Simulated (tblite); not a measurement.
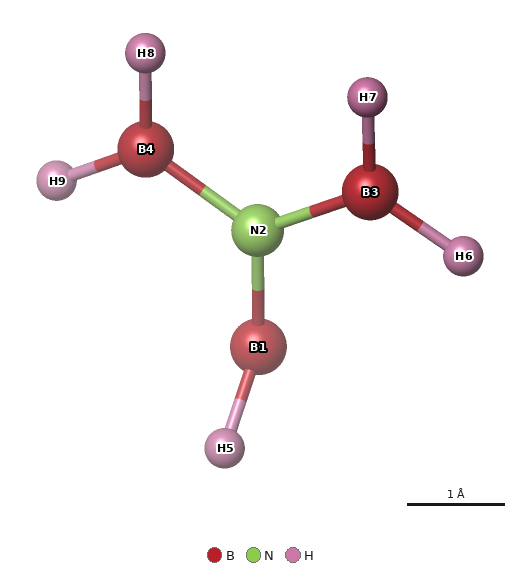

*The structure as given in the input (ball-and-stick view, seen at a tilt; atoms are numbered from 1 in the order of the input).*

Bond lengths as drawn: B–H 1.16 to 1.17 Å and B–N 1.40 to 1.43 Å.

Frequency calculation, with input and output: B3NH5

System: B3NH5, multiplicity 2.
Method: GFN2-xTB harmonic vibrations, gas phase (tblite 0.8.0).

It belongs to a series of runs on one base structure; here: H removed from B.

**The input**
```
{"job": {"kind": "ir", "xc": "GFN2-xTB", "basis": "xTB"}, "charge": 0, "multiplicity": 2}
B     -1.280299    -0.837652    -0.505842
N     -0.148185    -0.094724    -0.136201
B      1.128930    -0.738551    -0.057520
B     -0.272043     1.309889     0.115400
H     -2.045015    -1.378521     0.182775
H      1.219341    -1.872340    -0.347030
H      2.059210    -0.126654     0.296520
H      0.671801     1.920525     0.432960
H     -1.320179     1.824021    -0.006244
```

The first line tells a small driver script what to run in tblite; the rest is the geometry in Å.

Hardware: 1 CPU thread, shared host.

Command:
```bash
OMP_NUM_THREADS=1 python <driver script> task.json out
```

**Log**
```
mode    cm-1     km/mol
  1     146.0      0.07
  2     202.8      0.36
  3     240.8     15.46
  4     356.0      8.17
  5     360.8      6.82
  6     392.8      0.66
  7     740.5     24.20
  8     827.9    283.43
  9     833.8      1.17
 10     885.1     14.89
 11     906.6      6.88
 12     933.0     26.64
 13    1153.4      1.90
 14    1206.5      2.24
 15    1251.2     47.70
 16    1255.8    254.72
 17    2604.5    275.42
 18    2609.5      4.09
 19    2656.9      4.51
 20    2664.4     71.94
 21    2667.8    320.06
```

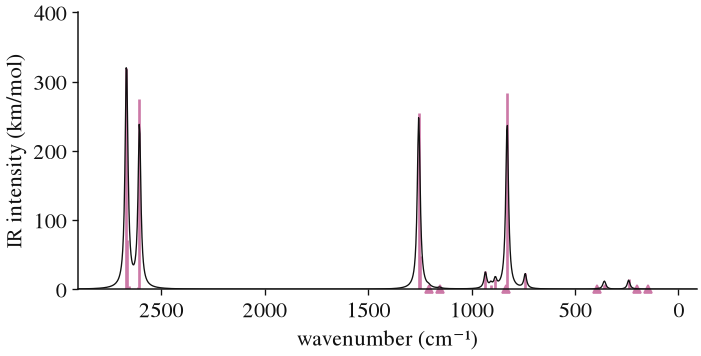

*Harmonic infrared spectrum, unscaled: sticks (degenerate modes added up, dark ones marked on the axis) with a Lorentzian envelope of 16 cm⁻¹ full width, scaled to the tallest stick.*

21 modes from 146 to 2668 cm⁻¹, none imaginary. The strongest line is at 2668 cm⁻¹ (320 km/mol).

**Results in brief**

```tsv
quantity	value
outcome	converged
total energy	−248.7450 eV
zero-point energy	35.5910 kcal/mol
peak memory	0.17 GiB
```

Timing: the GFN2-xTB harmonic vibrations run behind this (9 atoms in its input) took 0.08 s of wall time on one thread of Arm Neoverse V2. The machine was shared, so the time is rough.
